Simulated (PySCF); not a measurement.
## NMR shielding calculation of C₈H₁₂P (charge +1)

The run: NMR shielding calculation of C₈H₁₂P, charge +1, SMILES C#CC[PH2+]C1=CCCC1. Method and program: GIAO PBE0/pcSseg-1 NMR shielding, non-relativistic, IEF-PCM cyclohexane (PySCF 2.14.0).

The geometry comes from this level: PBE0-D3(BJ)/def2-SVP. It belongs to a series of runs on one base structure; here: solvent cyclohexane. Figures and captions count atoms from 1; the log counts them from 0 in places.

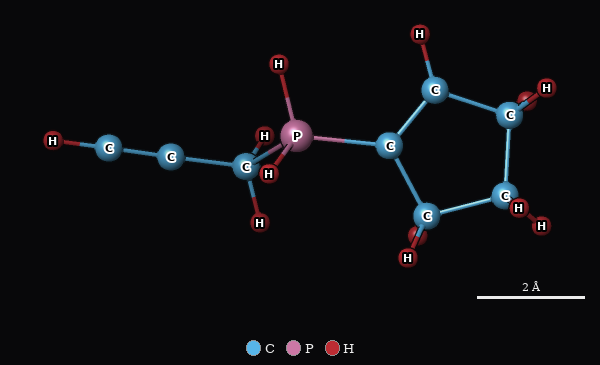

Fig. 1: The input geometry (ball-and-stick view, seen at a tilt).

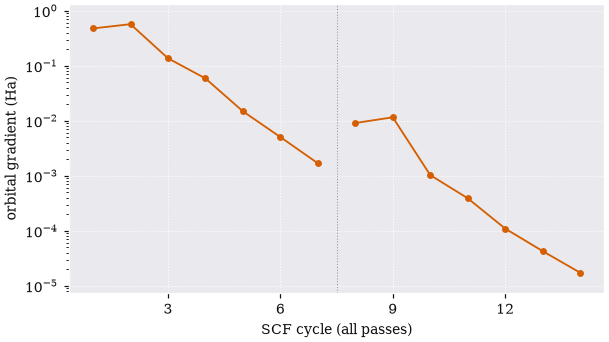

Fig. 2: Convergence of the self-consistent field: orbital gradient against the SCF cycle. The dotted line marks the change from a coarse to the final integration grid. The first 7 cycles use a coarse grid, the final grid takes over at cycle 8, and the field converges after 14 cycles in all.

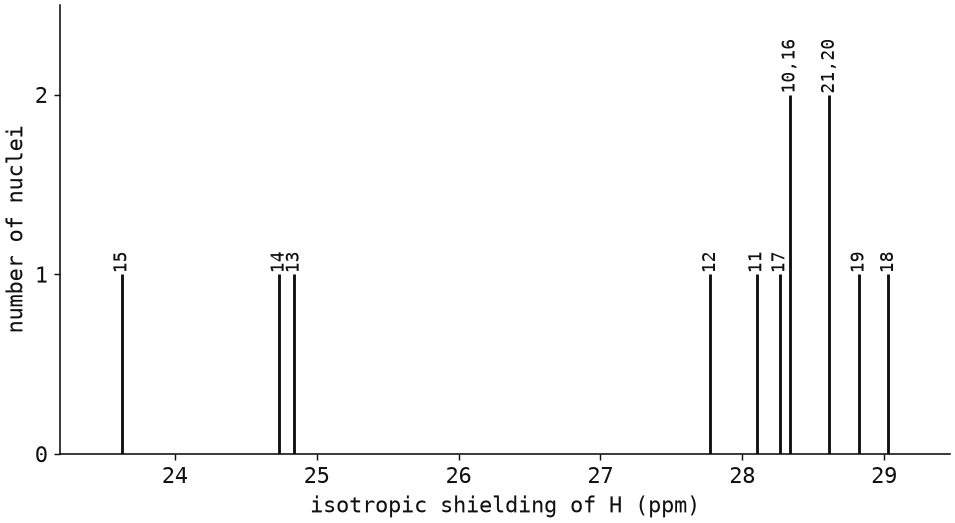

Fig. 3: Isotropic shieldings of the hydrogen nuclei in this fixed geometry, labelled by atom number; shielding grows to the right, so chemical shift grows to the left. The least shielded is H15 (23.6 ppm), the most shielded H18 (29.0 ppm).

The input and output of the run follow.

### The input
```
{"job": {"kind": "nmr", "xc": "PBE0", "basis": "pcSseg-1", "solvent": "cyclohexane", "pop": false}, "charge": 1, "multiplicity": 1}
C      4.628013     1.050760    -0.923850
C      3.606215     0.419258    -0.784749
C      2.352507    -0.286279    -0.612996
P      1.015826     0.927955    -0.339167
C     -0.591284     0.229472    -0.142336
C     -1.313326     0.338606     0.990741
C     -2.607163    -0.395412     0.868790
C     -2.719979    -0.696969    -0.635353
C     -1.284565    -0.612862    -1.191672
H      5.550974     1.592382    -1.050192
H      2.361744    -0.968255     0.254952
H      2.081227    -0.882789    -1.502164
H      1.070530     1.817448    -1.435016
H      1.351553     1.695950     0.793766
H     -1.001166     0.864088     1.898550
H     -2.550710    -1.310983     1.487974
H     -3.453729     0.183313     1.270134
H     -3.340134     0.074135    -1.115993
H     -3.190643    -1.666682    -0.843040
H     -1.245993    -0.172262    -2.200478
H     -0.806317    -1.606542    -1.258366
```

The first line tells a small driver script what to run in PySCF; the rest is the geometry in Å.

Command:
```bash
OMP_NUM_THREADS=1 python <driver script> task.json out
```

### Output
```
coarse grid: 17752 points
cycle   1  E = -652.4451740971  dE =  1.418e+00  |g| = 4.776e-01  |ddm| = 4.286e+00
cycle   2  E = -652.4205480846  dE =  2.463e-02  |g| = 5.705e-01  |ddm| = 1.234e+00
cycle   3  E = -652.5039661995  dE = -8.342e-02  |g| = 1.370e-01  |ddm| = 6.946e-01
cycle   4  E = -652.5079029042  dE = -3.937e-03  |g| = 5.898e-02  |ddm| = 1.323e-01
cycle   5  E = -652.5086988904  dE = -7.960e-04  |g| = 1.491e-02  |ddm| = 4.473e-02
cycle   6  E = -652.5087479291  dE = -4.904e-05  |g| = 5.072e-03  |ddm| = 1.662e-02
cycle   7  E = -652.5087537930  dE = -5.864e-06  |g| = 1.697e-03  |ddm| = 5.079e-03
final grid: 166056 points
cycle   8  E = -652.5659499614  dE = -3.860e-05  |g| = 9.131e-03  |ddm| = 4.514e-02
cycle   9  E = -652.5659379020  dE =  1.206e-05  |g| = 1.160e-02  |ddm| = 1.905e-02
cycle  10  E = -652.5659717536  dE = -3.385e-05  |g| = 1.035e-03  |ddm| = 1.083e-02
cycle  11  E = -652.5659719875  dE = -2.339e-07  |g| = 3.923e-04  |ddm| = 1.187e-03
cycle  12  E = -652.5659720238  dE = -3.631e-08  |g| = 1.104e-04  |ddm| = 3.973e-04
cycle  13  E = -652.5659720264  dE = -2.662e-09  |g| = 4.302e-05  |ddm| = 1.193e-04
cycle  14  E = -652.5659720268  dE = -3.834e-10  |g| = 1.743e-05  |ddm| = 4.051e-05
converged SCF energy = -652.5659720268

GIAO shielding tensors (ppm)
atom      isotropic    diamagn.    paramagn.     s11        s22        s33       span
  0 C       96.567     255.319    -158.752     17.419     22.159    250.123    232.704
  1 C      114.420     257.062    -142.642     21.979     25.676    295.605    273.626
  2 C      172.369     256.131     -83.762    155.362    169.906    191.840     36.478
  3 P      361.464     969.857    -608.392    313.443    342.001    428.949    115.505
  4 C       67.571     269.774    -202.203    -29.849     91.284    141.280    171.129
  5 C        4.465     253.921    -249.456   -112.029     -4.896    130.320    242.349
  6 C      143.872     251.320    -107.448    124.329    140.852    166.434     42.105
  7 C      157.600     248.109     -90.509    126.779    171.009    175.012     48.233
  8 C      147.954     245.507     -97.553    124.681    147.276    171.906     47.225
  9 H       28.315      30.924      -2.610     23.157     23.216     38.571     15.414
 10 H       28.101      28.892      -0.791     22.550     27.714     34.039     11.488
 11 H       27.775      28.075      -0.300     21.696     27.981     33.648     11.952
 12 H       24.840      28.346      -3.506     20.730     23.656     30.134      9.404
 13 H       24.734      29.064      -4.330     20.413     23.993     29.797      9.384
 14 H       23.626      32.325      -8.699     21.110     22.788     26.979      5.869
 15 H       28.356      28.854      -0.498     24.400     25.983     34.685     10.285
 16 H       28.263      27.761       0.503     23.777     26.161     34.852     11.075
 17 H       29.030      28.660       0.370     23.616     27.494     35.979     12.362
 18 H       28.822      27.565       1.257     24.085     26.663     35.718     11.633
 19 H       28.621      29.748      -1.127     23.614     28.264     33.986     10.372
 20 H       28.605      30.422      -1.817     23.208     28.663     33.944     10.736
```

### Results in brief

```tsv
quantity	value
outcome	converged
total energy	−652.565972 hartree
HOMO	−9.73 eV
LUMO	−3.36 eV
isotropic shielding, C	4.5 to 172.4 ppm
isotropic shielding, P	361.5 ppm
isotropic shielding, H	23.6 to 29.0 ppm
hardware	1 CPU thread, shared host
wall time	39 s
peak memory	1.3 GiB
```

Hardware used: one thread of Intel Xeon 6975P-C. The machine was shared with other jobs.
